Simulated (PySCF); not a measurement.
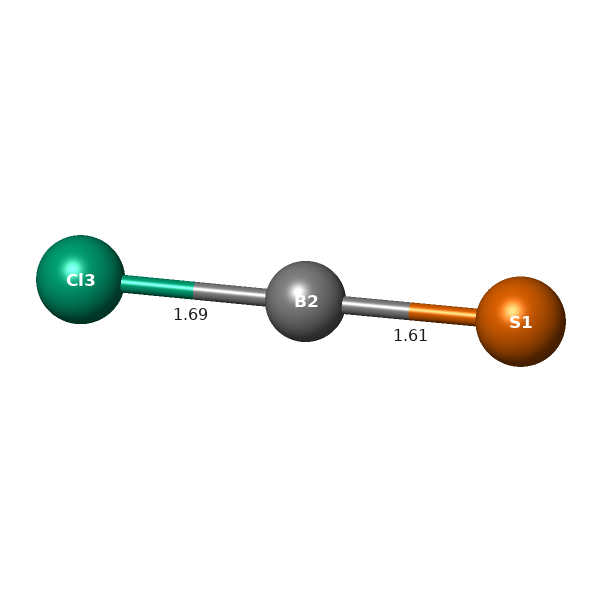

Bond lengths are marked in Å; every bond is drawn as one stick. The geometry was computed by an optimisation with PBE0-D3(BJ)/def2-SVP. No frequency run is at hand to confirm it as a minimum.

Assign a bond order to each marked bond.

Answer. S1–B2 double; B2–Cl3 single.

Write the SMILES.

Answer. S=BCl

Time and hardware: the PBE0-D3(BJ)/def2-SVP geometry optimisation behind this (3 atoms in its input) took 3 s (wall time) on one thread of Intel Xeon Platinum 8488C, with a peak memory of 0.25 GiB. The host was shared with other jobs.
